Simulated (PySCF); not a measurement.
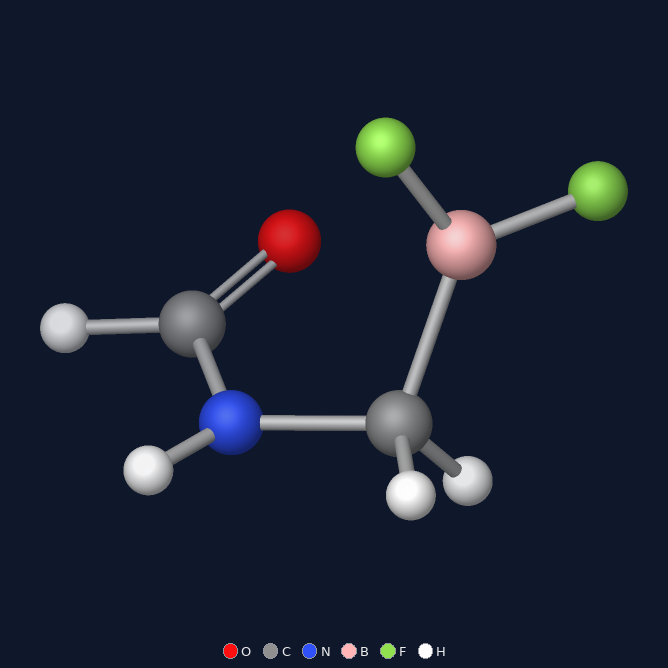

Geometry: an image of a reaction path computed with GFN2-xTB, not a minimum. Method: PBE0/pcSseg-1, gas phase (PySCF 2.14.0).

Computed properties:

The species is C₂H₄BF₂NO (`O=CNCB(F)F`).
- dipole moment: 4.76 D
- HOMO energy (Kohn–Sham orbital): −7.91 eV
- LUMO energy (Kohn–Sham orbital): 0.13 eV
- HOMO–LUMO gap: 8.04 eV

The PBE0/pcSseg-1 NMR shielding run behind this (11 atoms in its input) needed 12 s (wall time) on one thread of Arm Neoverse V1, with a peak memory of 0.68 GiB. The host was shared with other jobs, which can slow a run.
